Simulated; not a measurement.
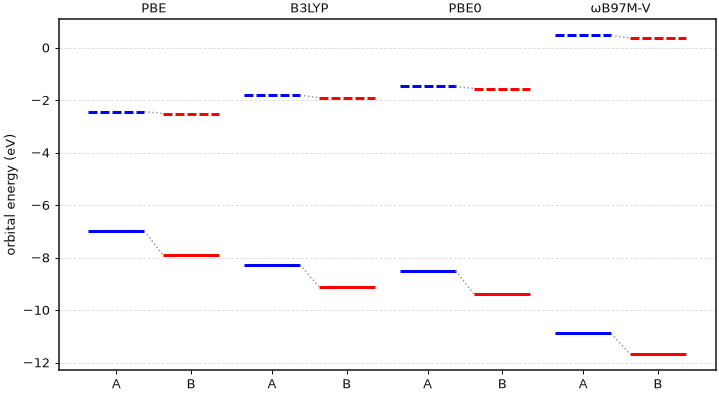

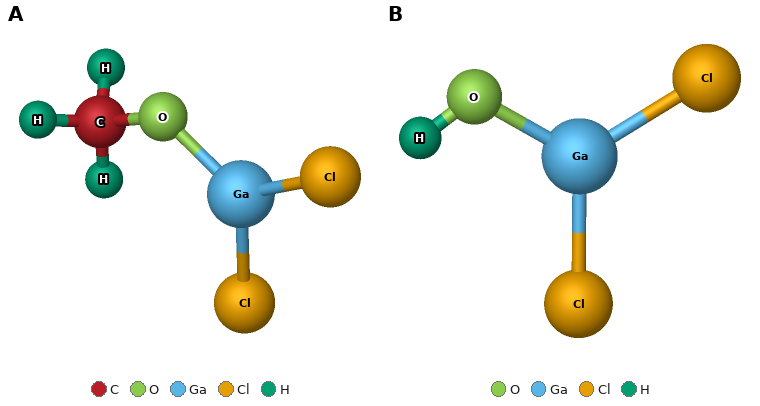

One change: A, CH₃Cl₂GaO (SMILES C[O][Ga]([Cl])[Cl]), becomes B, GaHOCl₂ (SMILES [OH][Ga]([Cl])[Cl]). CH₃ on O is replaced by H. HOMO (solid) and LUMO (dashed) computed in def2-TZVPP at PBE0-D4/def2-TZVP geometries, both minima by their frequencies, gas phase. Empty levels above zero depend strongly on the basis.

**What does the change do to HOMO and LUMO?**

PBE: the HOMO falls by 0.92 eV, the LUMO falls by 0.07 eV, and the separation goes from 4.55 to 5.39 eV. B3LYP: the HOMO falls by 0.84 eV, the LUMO falls by 0.10 eV, and the separation goes from 6.46 to 7.20 eV. PBE0: the HOMO falls by 0.90 eV, the LUMO falls by 0.08 eV, and the separation goes from 7.03 to 7.85 eV. ωB97M-V: the HOMO falls by 0.78 eV, the LUMO falls by 0.10 eV, and the separation goes from 11.36 to 12.04 eV.

**Do the functionals agree on the effect?**

They agree on the direction for both levels; the HOMO shift lies between −0.92 and −0.78 eV and the LUMO shift between −0.10 and −0.07 eV, while the separations themselves differ by up to 6.8 eV between functionals.

Known limits of this run: one conformer of each flexible molecule.
